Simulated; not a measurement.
System: SmClO, space group P4/nmm (No. 129), 6 atoms in the cell, PbFCl type.

Space group P4/nmm:1 (No. 129). a = 3.925 Å, b = 3.925 Å, c = 6.919 Å, α = 90.00°, β = 90.00°, γ = 90.00°
```
atom  site  symmetry       x       y       z
  Sm    2c       4mm  0.5000  0.0000  0.2058
   O    2a      -4m2  0.0000  0.0000  0.0000
  Cl    2c       4mm  0.5000  0.0000  0.6497
```

Computed with an electronic-structure code: DFT r2SCAN+U, non-collinear, scalar-relativistic, plane waves, PAW, Ueff = 3 eV on Sm atom 1 f; Ueff = 3 eV on Sm atom 2 f, 5×5×3 k mesh.

How will the Sm f shell be filled?

Counting eigenvalues over 0.6 as filled, Sm has 5 filled f states (f⁵); the eigenvalues sum to 5.2. The small eigenvalues come from mixing with neighbours' orbitals.

The run is magnetic, with a net spin moment of 8.7 μB a cell, so time reversal doesn't pair the spinor levels. The run may have settled in a state above the lowest, so this need not be the ground state. Start of the run: canted directions free. Such runs often end in metastable states, so this need not be the lowest one. The cell is at −5 GPa in this functional.

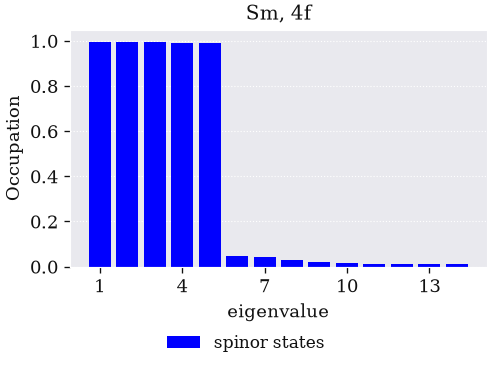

Eigenvalues of the local occupation matrix of the f shell (Löwdin-orthogonalised atomic projectors).

Time and hardware: the run behind this (6 atoms in its input) took 3.2 min (wall time) on 8 threads of Intel Xeon 6975P-C (Granite Rapids), with a peak memory of 2.1 GiB. The command was `dft run input.yaml --threads 8 --pin off --max-ram 12288MiB --backend cpu --events-out ev --progress --plain --runs-dir out`. The host was shared, so the time is rough. The program was a development build.
